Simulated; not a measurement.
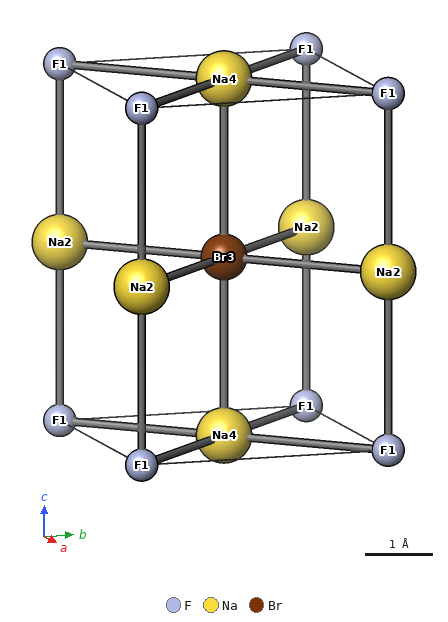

*The input geometry (ball-and-stick view of the cell of the calculation, seen slightly off an axis; atoms are numbered from 1 in the order of the input). An atom can appear more than once, as a periodic image.*

Near neighbours in the periodic cell (some may lie outside the picture): F has 6 Na at 2.72 to 2.75 Å; Na has 4 Br at 2.75 Å and 2 F at 2.72 Å; Br has 6 Na at 2.72 to 2.75 Å; Na has 2 Br at 2.72 Å and 4 F at 2.75 Å.

# Na2BrF: Wannier-function calculation

- system: Na2BrF (4 atoms in the cell)
- method: DFT, PBE, plane waves, PAW

The structure was built on a prototype by a generator; it need not be a known phase. The geometry comes from this level: r2SCAN.

## Input file
```yaml
crystal:
  lattice:
    - [3.8886856416, 0.0, 0.0]
    - [0.0, 3.8886856416, 0.0]
    - [0.0, 0.0, 5.4305678406]
  atoms:
    - { symbol: F, position: [0.0, 0.0, 0.0] }
    - { symbol: Na, position: [0.0, 0.0, 0.5] }
    - { symbol: Br, position: [0.5, 0.5, 0.5] }
    - { symbol: Na, position: [0.5, 0.5, 0.0] }
kpoints:
  mp_grid: { grid: [6, 6, 4] }
  band_path:
    path:
      - [[0.0, 0.0, 0.0], [3.373471130664e-51, 0.5, 0.0], [0.5, 0.5, 0.0], [0.0, 0.0, 0.0], [0.0, 0.0, 0.5], [3.373471130664e-51, 0.5, 0.5], [0.5, 0.5, 0.5], [0.0, 0.0, 0.5]]
      - [[3.373471130664e-51, 0.5, 0.0], [3.373471130664e-51, 0.5, 0.5]]
      - [[0.5, 0.5, 0.0], [0.5, 0.5, 0.5]]
    npoints: 10
hamiltonian:
  xc: pbe
scf:
  occupations: { method: fixed }
  n_extra_bands: 6
output:
  forces: false
  stress: false
  eigenvalues: true
  wannier:
    kmesh: [4, 4, 4]
    projections: [{ species: Si, l: p }]
    minimise: true
    write_hr: true
    conv_tol: 1.0e-08
    max_iter: 1000
    disentanglement: { window: [-8.98, 17.65], frozen_window: [-5.98, 6.45] }
```

Command:
```bash
dft run input.yaml --threads 4 --pin off --max-ram 3686MiB --backend cpu --events-out ev --progress --plain --runs-dir out
```

## What the program printed
```
Error: inconsistent input (output.wannier.projections[].species, crystal.atoms): output.wannier: Si is not a species of this cell
```

## What the run reported

| quantity | value |
| --- | --- |
| outcome | refused by the program |
| space group (tolerance 0.01 Å) | P4/mmm (123) |
| hardware | 4 threads of Arm Neoverse V2, 24 GiB of memory available, shared host |

## What went wrong

Some settings of this run were drawn to be unusual or wrong. The program refused the input: “inconsistent input (output.wannier.projections[].species, crystal.atoms): output.wannier: Si is not a species of this cell”

Time and hardware: the run behind this (4 atoms in its input) lasted 0.04 s of wall time on 4 threads of Arm Neoverse V2. The machine was shared with other jobs. The program was a development build.
